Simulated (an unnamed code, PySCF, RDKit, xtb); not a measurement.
**C2H6MgO: ranking a sample of isomers**

A sample of isomers of C2H6MgO is drawn. Aim: find which of them has the lowest free energy at 298.15 K, then its properties. The sample is small against all isomers, and the most stable one of this formula need not be in it. One structure proposed beforehand is put among the starts (marked given), to see whether the search confirms or beats it.

The funnel: GFN2-xTB relaxations, single points with a density functional, relaxations at PBE0-D4/def2-SVP, harmonic vibrations, and a last energy at a higher level. All values are calculated.

1 further run of the same task is left out (set aside as unsound or not needed).

### 1 Candidates

Isomers were drawn by moving bonds and hydrogen atoms under normal valences; this is a sample, not all of them. O–O, O–halogen and N–halogen bonds and N–N–N chains are not drawn. That gives 1 candidate.

```
label          SMILES     spin
 c789  C[CH2][Mg][OH]  singlet
```

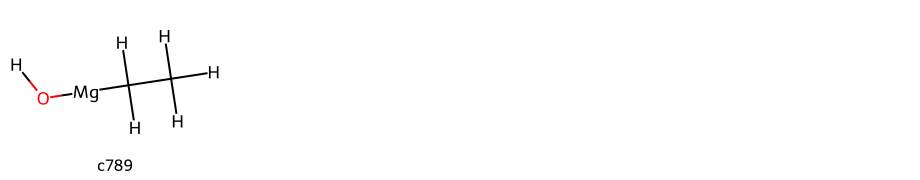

Structural formulas of the candidates.

Candidates are built by distance geometry, with a force field where one applies, in up to four conformers (letters a to d). 6 more come from a given structure, shaken or with two atoms exchanged.

### 2 First filter: tight binding

All 8 starts are relaxed the same way. One of them, c963 (given structure with two atoms exchanged), in full:

Contents of start.xyz:

```xyz
10
c963
C      1.287500    -0.692500    -0.431300
C     -0.508900    -0.506300     0.730600
Mg    -1.193900     0.703200     0.305100
O      3.081300    -0.858200    -1.483700
H     -1.483600     0.669800    -0.804900
H     -2.181700     0.873800     0.874000
H     -0.572200     1.638800     0.466300
H     -0.214000    -0.418800     1.803900
H     -1.136900    -1.380300     0.600800
H      3.005700    -0.080800    -2.057900
```

Run with:

```sh
$ xtb start.xyz --gfn 2 --opt --uhf 2
```

Output, cut to the lines that bear on the results:

```text
* xtb version 6.7.1
[...]
          :  # basis functions                  28          :
[...]
          :  # electrons                        22          :
[...]
          :  Hamiltonian                  GFN2-xTB          :
[...]
          :  net charge                          0          :
          :  unpaired electrons                  2          :
[...]
   *** convergence criteria satisfied after 28 iterations ***
[...]
   *** GEOMETRY OPTIMIZATION CONVERGED AFTER 57 ITERATIONS ***
[...]
   *** convergence criteria satisfied after 3 iterations ***
[...]
         ::                     SUMMARY                     ::
         :::::::::::::::::::::::::::::::::::::::::::::::::::::
         :: total energy             -11.770156425354 Eh    ::
         :: gradient norm              0.000971452312 Eh/a0 ::
         :: HOMO-LUMO gap              3.515475341692 eV    ::
         ::.................................................::
         :: SCC energy               -11.895817335885 Eh    ::
         :: -> isotropic ES            0.063401438689 Eh    ::
         :: -> anisotropic ES          0.005437674619 Eh    ::
         :: -> anisotropic XC          0.002808908869 Eh    ::
         :: -> dispersion             -0.004960735790 Eh    ::
         :: repulsion energy           0.125660910531 Eh    ::
         :: add. restraining           0.000000000000 Eh    ::
         :: total charge              -0.000000000000 e     ::
         :::::::::::::::::::::::::::::::::::::::::::::::::::::
[...]
        12        1.0000           -0.3354535              -9.1282 (HOMO)
        13                         -0.2062622              -5.6127 (LUMO)
[...]
          | TOTAL ENERGY              -11.770156425354 Eh   |
          | GRADIENT NORM               0.000971452312 Eh/α |
          | HOMO-LUMO GAP               3.515475341692 eV   |
           -------------------------------------------------
[...]
```

### 3 What the search left

8 of the 8 relaxations converged; 4 ended on a minimum already found. 4 distinct structures remain:

```
label    start              SMILES after     spin  energy (kcal/mol)
 c378  altered      [CH3][CH2][O][MgH] ‡  singlet                0.0
c789b    drawn            C[CH2][Mg][OH]  singlet               23.8
 c963  altered    [CH2][C]([OH])[MgH3] ‡  triplet              129.1
 c118  altered  [CH][MgH]1[H][O]1[CH3] ‡  singlet              141.8
```

‡ marks the bonded skeleton alone, with all bonds drawn single: no Lewis structure was assigned that passes a check against the bond lengths.

GFN2-xTB has no spin polarisation, so it can't rank spin states and is rough for open shells.

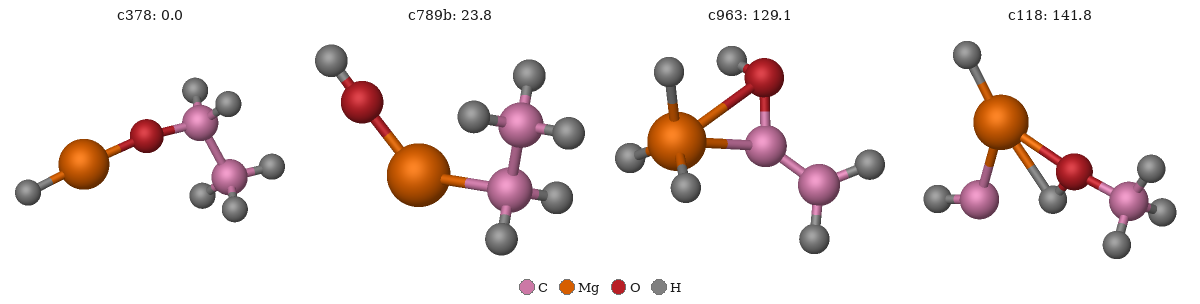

The 4 lowest minima that did not fall apart, with their GFN2-xTB energies in kcal/mol.

### 4 Second filter: single points

A choice of the minima (the low ones first, few conformers of a pattern, up to a cap) and the lowest that fell apart get a single point at r2SCAN-D4/def2-SVP on the tight-binding geometry, and one at HF/STO-3G for comparison. The lowest singlets are also tried as triplets at the same geometry (label ending in t). The first, c789b:

Contents of input.yaml:

```yaml
crystal:
  periodic: [false, false, false]
  atoms:
    - {symbol: C, position_ang: [0.449673, -0.675017, -1.052200]}
    - {symbol: C, position_ang: [-0.157231, -2.006608, -1.430449]}
    - {symbol: Mg, position_ang: [-0.773886, -3.045366, 0.272148]}
    - {symbol: O, position_ang: [-0.582528, -2.515045, 1.874283]}
    - {symbol: H, position_ang: [1.316419, -0.812167, -0.405915]}
    - {symbol: H, position_ang: [-0.273629, -0.052732, -0.525514]}
    - {symbol: H, position_ang: [0.773736, -0.137550, -1.948586]}
    - {symbol: H, position_ang: [0.569599, -2.623541, -1.955694]}
    - {symbol: H, position_ang: [-1.025317, -1.864525, -2.071517]}
    - {symbol: H, position_ang: [-0.466116, -2.197274, 2.761679]}
basis:
  gaussian:
    orbitals: def2-SVP
hamiltonian:
  xc: {name: r2SCAN}
  dispersion: d4
scf:
  lower_state_search: "off"
output:
  orbitals: {seedname: orbitals}
```

Run with:

```sh
$ dft run input.yaml --threads 2 --pin off --max-ram 5220MiB --events-out events.jsonl --progress --plain --runs-dir runs
```

Output, cut to the lines that bear on the results:

```text
Warning: RAYON_NUM_THREADS=2 ignored (pool sized by the plan → 2); use --threads N
Functional definition: r2SCAN
  name "r2SCAN"
[...]
986 factors; their error is unknown
[...]
mean field -9655.32308137 eV, -354.8265786274 hartree, gradient 7.0e-6 eV, S^2 0.000000; 0 other end points of the search recorded, 0 dependent functions left out
reference -9655.32309571 eV, -354.8265791545 hartree; 19, 19 occupied and 71, 71 virtual orbitals, 986 factors
Total energy: -9655.36030934 eV, -354.8279467299 hartree
Checks for a lower state left out: stability, starts, cluster_reference, orbital_swaps, neighbouring_geometries, increment
```

Run time: 1.4 s. Hardware: 2 threads of Arm Neoverse V1, shared host.

Relative energies in kcal/mol, each column from its lowest structure that stays in one piece:

```
 label                    SMILES     spin  GFN2-xTB  HF/STO-3G  r2SCAN-D4/def2-SVP
 c789b            C[CH2][Mg][OH]  singlet      23.8       16.5                 0.0
  c378      [CH3][CH2][O][MgH] ‡  singlet       0.0        0.0                 0.3
c789bt            C[CH2][Mg][OH]  triplet         –          –                67.1
 c118t  [CH][MgH]1[H][O]1[CH3] ‡  triplet         –          –               101.1
 c378t      [CH3][CH2][O][MgH] ‡  triplet         –          –               120.4
  c118  [CH][MgH]1[H][O]1[CH3] ‡  singlet     141.8      140.7               136.9
  c963    [CH2][C]([OH])[MgH3] ‡  triplet     129.1      200.7               155.3
```

‡ marks the bonded skeleton alone, with all bonds drawn single: no Lewis structure was assigned that passes a check against the bond lengths.

### 5 Refinement at PBE0-D4/def2-SVP

3 candidates are relaxed at PBE0-D4/def2-SVP (chosen among the lowest in one piece, with other spins of them). The first, c789b:

Changes to input.yaml since step 4:

```diff
@@ -16,8 +16,9 @@
     orbitals: def2-SVP
+total_charge: 0
+scf:
+  lower_state_search: off
+relax:
+  f_tol: 0.003
 hamiltonian:
-  xc: {name: r2SCAN}
+  xc: pbe0
   dispersion: d4
-scf:
-  lower_state_search: "off"
-output:
-  orbitals: {seedname: orbitals}
```

Run with:

```sh
$ dft run input.yaml --threads 2 --pin off --max-ram 5220MiB --events-out events.jsonl --progress --plain --runs-dir runs
```

Output, cut to the lines that bear on the results:

```text
Warning: RAYON_NUM_THREADS=2 ignored (pool sized by the plan → 2); use --threads N
[...]
Functional definition: PBE0
  name "PBE0"
[...]
950 factors; integrals over basis functions are off by at most 2.7e-4 eV
[...]
mean field -9650.72926632 eV, -354.6577590382 hartree, gradient 3.0e-6 eV, S^2 0.000000; 0 other end points of the search recorded, 0 dependent functions left out
[...]
Atom 6 at     0.734336    -0.255642    -2.523670 Å, force     0.000113     0.000466     0.001080 eV/Å
Atom 7 at     0.530806    -2.651055    -1.735580 Å, force     0.000812    -0.001238    -0.000306 eV/Å
Atom 8 at    -1.051673    -1.907716    -1.829035 Å, force    -0.001352    -0.000271    -0.000601 eV/Å
Atom 9 at    -1.001050    -3.219059     3.268668 Å, force     0.000013    -0.000164    -0.000266 eV/Å
Dipole moment:    -0.015834    -0.028168     0.039176 e Å
Checks for a lower state left out: stability, starts, cluster_reference, orbital_swaps, neighbouring_geometries, increment
```

Wall time 17 s (2 threads of Arm Neoverse V1, shared host).

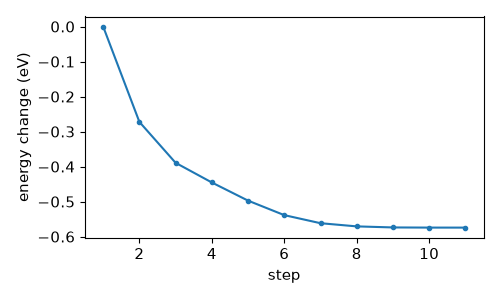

Energy along the run, all evaluated steps.

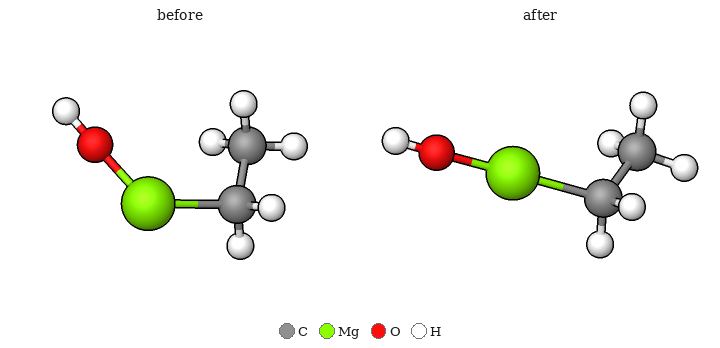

Before and after, at one scale.

After the run. Bond lengths: C1–C2 1.531 Å, C2–Mg3 2.101 Å, Mg3–O4 1.769 Å, C1–H5 1.103 Å, C1–H6 1.103 Å, C1–H7 1.105 Å, C2–H8 1.106 Å, C2–H9 1.106 Å, O4–H10 0.951 Å. Some angles: C1–C2–Mg3 116.5°, C2–Mg3–O4 179.6°, C1–C2–H8 109.7°, C1–C2–H9 109.7°, Mg3–C2–H8 107.7°, Mg3–C2–H9 107.7°, C2–C1–H5 112.3°, C2–C1–H6 112.3°, C2–C1–H7 112.6°, Mg3–O4–H10 179.0°.

### 6 The relaxed candidates

```
 label     spin  r2SCAN-D4/def2-SVP (kcal/mol)  PBE0-D4/def2-SVP, relaxed (kcal/mol)     time                          note
 c789b  singlet                            0.0                                   0.0     17 s                              
  c378  singlet                            0.3                                   6.3     12 s                              
c789bt  triplet                           67.1                                  50.9  2.5 min  fell apart ([CH2]C.[OH][Mg])
```

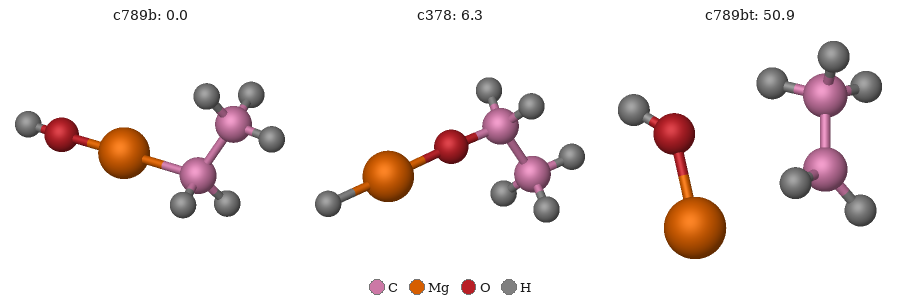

The relaxed structures, with energies at PBE0-D4/def2-SVP in kcal/mol.

### 7 Harmonic analysis of the finalists

The lowest few in one piece go on as finalists (c789bt drops out). Harmonic vibrations at PBE0-D4/def2-SVP test each finalist and give the zero-point energy and the thermal terms. The first, c789b:

Contents of input.yaml:

```yaml
basis:
  gaussian:
    orbitals: def2-SVP
crystal:
  periodic: [false, false, false]
  atoms:
    - symbol: C
      position_ang: [0.556958, -0.498689, -1.460127]
    - symbol: C
      position_ang: [-0.097876, -1.868963, -1.270392]
    - symbol: Mg
      position_ang: [-0.490613, -2.456085, 0.708461]
    - symbol: O
      position_ang: [-0.826309, -2.961795, 2.370148]
    - symbol: H
      position_ang: [1.536562, -0.430396, -0.957639]
    - symbol: H
      position_ang: [-0.060420, 0.319575, -1.052599]
    - symbol: H
      position_ang: [0.734336, -0.255642, -2.523670]
    - symbol: H
      position_ang: [0.530806, -2.651055, -1.735580]
    - symbol: H
      position_ang: [-1.051673, -1.907716, -1.829035]
    - symbol: H
      position_ang: [-1.001050, -3.219059, 3.268668]
hamiltonian:
  xc: {name: PBE0}
  dispersion: d4
scf:
  lower_state_search: off
phonons: {}
```

Run with:

```sh
$ dft run input.yaml --threads 2 --pin off --max-ram 5220MiB --events-out events.jsonl --progress --plain --runs-dir runs
```

Output, cut to the lines that bear on the results:

```text
Warning: RAYON_NUM_THREADS=2 ignored (pool sized by the plan → 2); use --threads N
[... 2 set-up lines as earlier in the session ...]
[...]
950 factors; integrals over basis functions are off by at most 3.2e-4 eV
[...]
mean field -9651.31605231 eV, -354.6793230255 hartree, gradient 1.1e-6 eV, S^2 0.000000; 0 other end points of the search recorded, 0 dependent functions left out
[...]
Atom 9 at    -1.001050    -3.219059     3.268668 Å, force     0.000007    -0.000167    -0.000256 eV/Å
Dipole moment:    -0.015834    -0.028168     0.039176 e Å
Vibrations: 90.10 113.04 153.40 158.39 236.36 238.15 454.96 557.84 822.06 913.55 947.57 1037.50 1172.58 1242.02 1389.94 1429.90 1468.79 1481.89 3021.07 3034.39 3080.72 3096.01 3118.89 4098.10 cm⁻¹, zero-point energy 2.067884 eV
Checks for a lower state left out: stability, starts, cluster_reference, orbital_swaps, neighbouring_geometries, increment
```

Wall time 74 s (2 threads of Arm Neoverse V1, shared host).

### 8 Thermal terms of the finalists

At 298.15 K and 1 atm, ideal gas, rigid rotor and harmonic oscillator:

```
label                SMILES     spin  point group  lowest mode (cm⁻¹)  zero-point (kcal/mol)  G − E (kcal/mol)
c789b        C[CH2][Mg][OH]  singlet           Cs                  90                   47.7              28.5
 c378  [CH3][CH2][O][MgH] ‡  singlet           Cs                  73                   47.1              28.5
```

‡ marks the bonded skeleton alone, with all bonds drawn single: no Lewis structure was assigned that passes a check against the bond lengths.

### 9 The final energy

Each finalist gets a single point at CCSD(T)/def2-SVP + MP2/def2-TZVPP - MP2/def2-SVP.

c789b, CCSD(T)/def2-SVP:

Contents of input.yaml:

```yaml
crystal:
  periodic: [false, false, false]
  atoms:
    - {symbol: C, position_ang: [0.556958, -0.498689, -1.460127]}
    - {symbol: C, position_ang: [-0.097876, -1.868963, -1.270392]}
    - {symbol: Mg, position_ang: [-0.490613, -2.456085, 0.708461]}
    - {symbol: O, position_ang: [-0.826309, -2.961795, 2.370148]}
    - {symbol: H, position_ang: [1.536562, -0.430396, -0.957639]}
    - {symbol: H, position_ang: [-0.060420, 0.319575, -1.052599]}
    - {symbol: H, position_ang: [0.734336, -0.255642, -2.523670]}
    - {symbol: H, position_ang: [0.530806, -2.651055, -1.735580]}
    - {symbol: H, position_ang: [-1.051673, -1.907716, -1.829035]}
    - {symbol: H, position_ang: [-1.001050, -3.219059, 3.268668]}
basis:
  gaussian:
    orbitals: def2-SVP
correlation:
  method: ccsd_t
  frozen_orbitals: {H: 0, C: 1, O: 1, Mg: 1}
```

Run with:

```sh
$ dft run input.yaml --threads 2 --pin off --max-ram 5220MiB --events-out events.jsonl --progress --plain --runs-dir runs
```

Output, cut to the lines that bear on the results:

```text
Warning: RAYON_NUM_THREADS=2 ignored (pool sized by the plan → 2); use --threads N
Functional definition: HF
  name "HF"
[...]
888 factors; integrals over basis functions are off by at most 9.6e-4 eV
[...]
mean field -9620.24400699 eV, -353.5374464213 hartree, gradient 1.7e-6 eV, S^2 0.000000; 0 other end points of the search recorded, 0 dependent functions left out
4 core orbitals not correlated: weight in the atoms' cores, before any rotation towards them, 1.000 or more for the frozen orbitals, at most 0.000 for the correlated occupied ones
reference -9620.24400699 eV, -353.5374464213 hartree; 15, 15 occupied and 71, 71 virtual orbitals, 888 factors
second order -14.28794992 eV of doubles, -0.00000000 eV of singles
cycle   1  -14.82774538 eV  change   -5.4e-1 eV  update   8.8e-2
[...]
cycle   9  -15.28042193 eV  change   -1.1e-5 eV  update   3.3e-5
perturbative correction -0.38227264 eV, -0.0140482604 hartree
Total energy: -9635.90670156 eV, -354.1130398302 hartree
```

It took 5.7 s on 2 threads of Arm Neoverse V1, shared host.

### 10 c789b at MP2/def2-TZVPP

Changes to input.yaml since step 9:

```diff
@@ -14,6 +14,5 @@
 basis:
-  gaussian:
-    orbitals: def2-SVP
-correlation:
-  method: ccsd_t
-  frozen_orbitals: {H: 0, C: 1, O: 1, Mg: 1}
+  gaussian: {orbitals: def2-TZVPP}
+magnetization: {spin_polarized: false}
+total_charge: 0
+correlation: {method: mp2, frozen_orbitals: {H: 0, C: 1, O: 1, Mg: 1}}
```

Run with:

```sh
$ dft run input.yaml --threads 2 --pin off --max-ram 5220MiB --events-out events.jsonl --progress --plain --runs-dir runs
```

Output, cut to the lines that bear on the results:

```text
Warning: RAYON_NUM_THREADS=2 ignored (pool sized by the plan → 2); use --threads N
[... 2 set-up lines as earlier in the session ...]
[...]
1314 factors; integrals over basis functions are off by at most 1.1e-3 eV
[...]
mean field -9627.09837224 eV, -353.7893396982 hartree, gradient 3.3e-6 eV, S^2 0.000000; 0 other end points of the search recorded, 0 dependent functions left out
4 core orbitals not correlated: weight in the atoms' cores, before any rotation towards them, 1.000 or more for the frozen orbitals, at most 0.000 for the correlated occupied ones
reference -9627.09837224 eV, -353.7893396982 hartree; 15, 15 occupied and 190, 190 virtual orbitals, 1314 factors
second order -22.01839726 eV of doubles, -0.00000000 eV of singles
Total energy: -9649.11676950 eV, -354.5985008730 hartree
```

Wall time 2.8 s (2 threads of Arm Neoverse V1, shared host).

### 11 c378 at CCSD(T)/def2-SVP

Contents of input.yaml:

```yaml
basis:
  gaussian: {orbitals: def2-SVP}
crystal:
  periodic: [false, false, false]
  atoms:
    - {symbol: C, position_ang: [-1.190000, 0.705444, 0.295469]}
    - {symbol: C, position_ang: [-0.297240, -0.487678, 0.593044]}
    - {symbol: Mg, position_ang: [2.266829, -0.469340, -1.238030]}
    - {symbol: O, position_ang: [0.832849, -0.508518, -0.190609]}
    - {symbol: H, position_ang: [-1.516553, 0.692219, -0.756898]}
    - {symbol: H, position_ang: [-2.088663, 0.703325, 0.933361]}
    - {symbol: H, position_ang: [-0.647564, 1.648536, 0.470493]}
    - {symbol: H, position_ang: [-0.026165, -0.468659, 1.669907]}
    - {symbol: H, position_ang: [-0.888189, -1.417413, 0.452082]}
    - {symbol: H, position_ang: [3.637996, -0.449217, -2.225917]}
correlation: {method: ccsd_t, frozen_orbitals: {H: 0, C: 1, O: 1, Mg: 1}}
```

Run with:

```sh
$ dft run input.yaml --threads 2 --pin off --max-ram 5220MiB --events-out events.jsonl --progress --plain --runs-dir runs
```

Output, cut to the lines that bear on the results:

```text
Warning: RAYON_NUM_THREADS=2 ignored (pool sized by the plan → 2); use --threads N
[... 2 set-up lines as earlier in the session ...]
[...]
885 factors; integrals over basis functions are off by at most 1.2e-3 eV
[...]
mean field -9620.12308852 eV, -353.5330027496 hartree, gradient 1.7e-6 eV, S^2 0.000000; 0 other end points of the search recorded, 0 dependent functions left out
4 core orbitals not correlated: weight in the atoms' cores, before any rotation towards them, 1.000 or more for the frozen orbitals, at most 0.000 for the correlated occupied ones
reference -9620.12308852 eV, -353.5330027496 hartree; 15, 15 occupied and 71, 71 virtual orbitals, 885 factors
second order -14.03599723 eV of doubles, -0.00000000 eV of singles
cycle   1  -14.62692380 eV  change   -5.9e-1 eV  update   9.6e-2
[...]
cycle   9  -15.13847942 eV  change   -6.6e-6 eV  update   2.6e-5
perturbative correction -0.38016480 eV, -0.0139707988 hartree
Total energy: -9635.64173274 eV, -354.1033024057 hartree
```

It took 5.7 s on 2 threads of Arm Neoverse V1, shared host.

### 12 The ranking

Energies in kcal/mol from c789b; G adds the thermal terms to the CCSD(T)/def2-SVP + MP2/def2-TZVPP - MP2/def2-SVP energy. The columns left of the relaxed level are at the tight-binding geometries.

```
label                SMILES     spin  GFN2-xTB  HF/STO-3G  r2SCAN-D4/def2-SVP  PBE0-D4/def2-SVP  HF/def2-SVP  MP2/def2-SVP  CCSD(T)/def2-SVP + MP2/def2-TZVPP - MP2/def2-SVP     G  share at equilibrium     T1
c789b        C[CH2][Mg][OH]  singlet       0.0        0.0                 0.0               0.0          0.0           0.0                                               0.0   0.0               100.0 %  0.011
 c378  [CH3][CH2][O][MgH] ‡  singlet     -23.8      -16.5                 0.3               6.3          2.8           8.6                                              11.6  11.7               < 0.1 %  0.012
```

‡ marks the bonded skeleton alone, with all bonds drawn single: no Lewis structure was assigned that passes a check against the bond lengths.

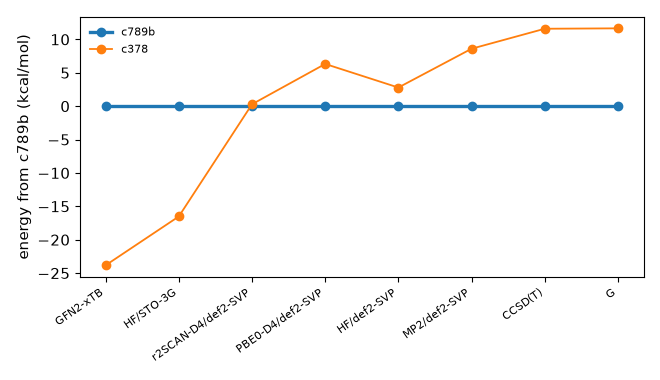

The finalists at each level, measured from c789b.

Lowest found: c789b, `C[CH2][Mg][OH]`, a singlet of point group Cs. Bond lengths: C1–C2 1.531 Å, C2–Mg3 2.101 Å, Mg3–O4 1.769 Å, C1–H5 1.103 Å, C1–H6 1.103 Å, C1–H7 1.105 Å, C2–H8 1.106 Å, C2–H9 1.106 Å, O4–H10 0.951 Å. Some angles: C1–C2–Mg3 116.5°, C2–Mg3–O4 179.6°, C1–C2–H8 109.7°, C1–C2–H9 109.7°, Mg3–C2–H8 107.7°, Mg3–C2–H9 107.7°, C2–C1–H5 112.3°, C2–C1–H6 112.3°, C2–C1–H7 112.6°, Mg3–O4–H10 179.0°.

```xyz
10

C     0.5570   -0.4987   -1.4601
C    -0.0979   -1.8690   -1.2704
Mg   -0.4906   -2.4561    0.7085
O    -0.8263   -2.9618    2.3701
H     1.5366   -0.4304   -0.9576
H    -0.0604    0.3196   -1.0526
H     0.7343   -0.2556   -2.5237
H     0.5308   -2.6511   -1.7356
H    -1.0517   -1.9077   -1.8290
H    -1.0010   -3.2191    3.2687
```

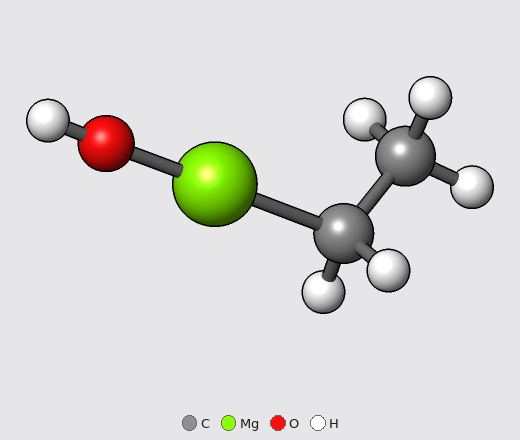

The lowest structure found, seen from a chosen angle (carbon grey, magnesium green, oxygen red, hydrogen white).

(Continued in part 2 of 2.)
